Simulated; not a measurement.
# How the atoms of InH₃ vibrate

InH₃, cubic, space group Pm3̄m (No. 221), a = 3.823 Å. Drawn are three of the zone-centre modes. The arrows give direction and relative size of each atom's displacement. Modes computed with PBEsol by linear response (a plane-wave cutoff of 420 eV and 10 × 10 × 10 k-points), at the computed lattice constants.

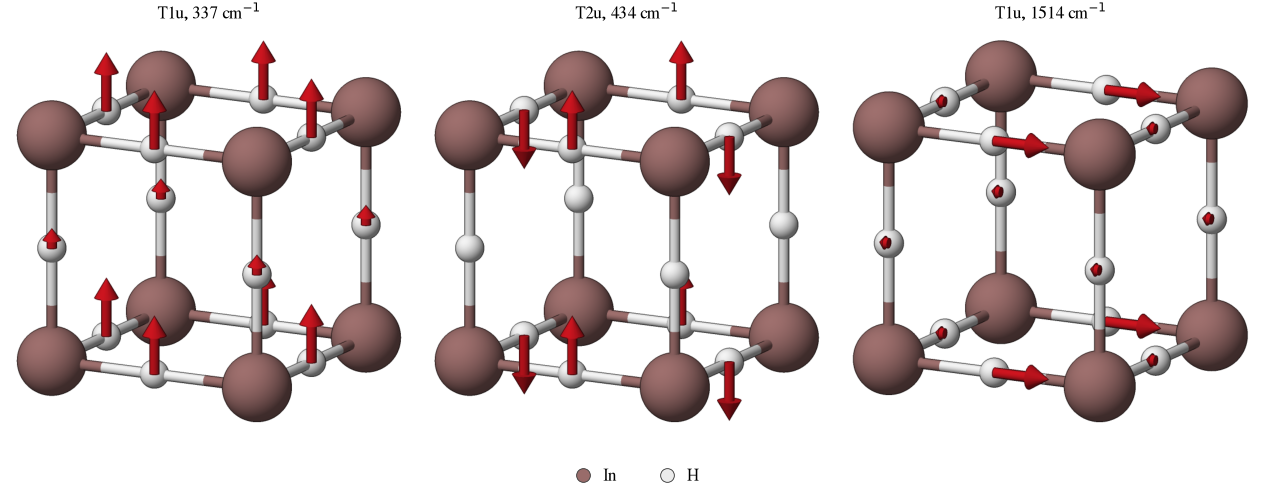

The T1u mode at 337 cm⁻¹ is threefold, so the motion can also point elsewhere; in it H has 98 % of the kinetic energy. The T2u mode at 434 cm⁻¹ is threefold, so the motion can also point elsewhere; in it only H atoms move. The T1u mode at 1514 cm⁻¹ is threefold, so the motion can also point elsewhere; in it only H atoms move.

Away from the zone centre this structure has imaginary frequencies with PBEsol, so it isn't stable at this level.

This is a hypothetical crystal: its structure was drawn up for calculations, not measured.

The run (DFPT phonons, PBEsol, InH3, 4 atoms, k-mesh 10×10×10, cutoff 420 eV) took 13 s on 4 threads of Arm Neoverse V1, shared host.
